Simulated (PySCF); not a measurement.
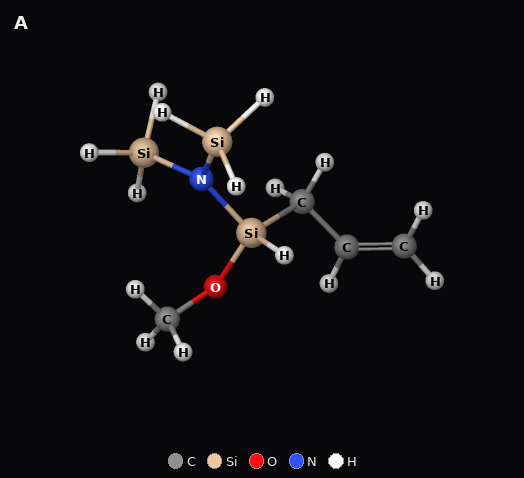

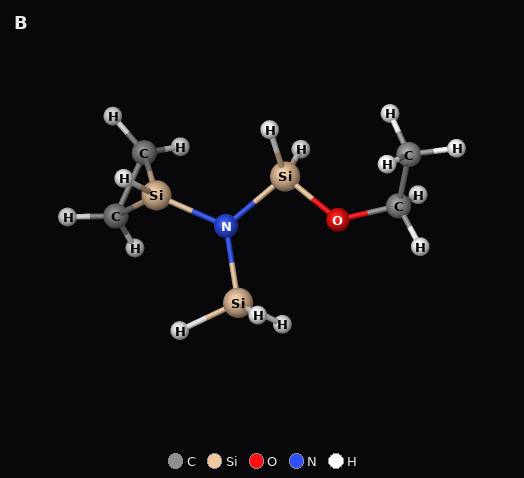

2 stationary structures of one formula. Geometries: GFN2-xTB. Electronic energies: PBE0/pcSseg-1 (PySCF 2.14.0), without zero-point energy. No frequency run is at hand to confirm each as a minimum. Each is one conformer, not always the lowest.

Rank them by energy, lowest first.

A is lowest; B lies 6.6 kcal/mol above it. A is `C=CC[Si@H](OC)N([SiH3])[SiH3]`, B is `CCO[SiH2]N([SiH3])[SiH]1CC1`.

The geometry is semi-empirical. Around Si such bond lengths and angles can be off by a tenth of an ångström or more and by several degrees, and values that hang on the shape move with them.

Two timed runs behind this (PBE0/pcSseg-1 NMR shielding; inputs of 24 atoms) took 2 min of wall time each, on one thread of Arm Neoverse N1. The hosts were shared with other jobs, which can slow a run.
